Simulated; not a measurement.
# 1T-ZrS₂ 3 layers from above and from the side

1T-ZrS₂ 3 layers; a = 3.682 Å in the plane. The picture shows the structure after relaxing cell and atoms with r²SCAN with D4 dispersion.

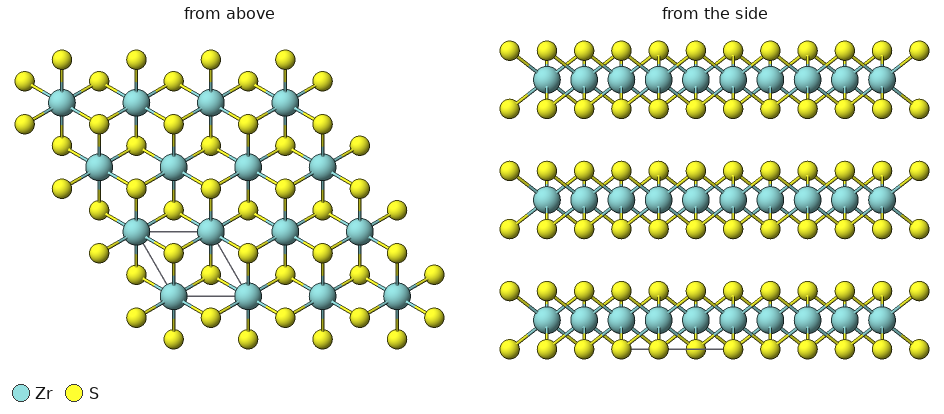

Three layers lie on one another. The gap between them, from the highest nuclei of one to the lowest of the next, measures 3.07 Å, and no bonds cross it. The closest atoms on its two sides are 3.73 Å apart. Around each Zr lie six S, at the corners of an octahedron, 2.57 Å away. Seen from above, the upper and lower neighbours of Zr show at different places, turned by about 60°, which tells the octahedron from a prism.

Measured cost: 62 s on 8 threads of Arm Neoverse V2, shared host (cell relaxation, r2SCAN-D4, ZrS2, 9 atoms, k-mesh 12×12×1, cutoff 500 eV).
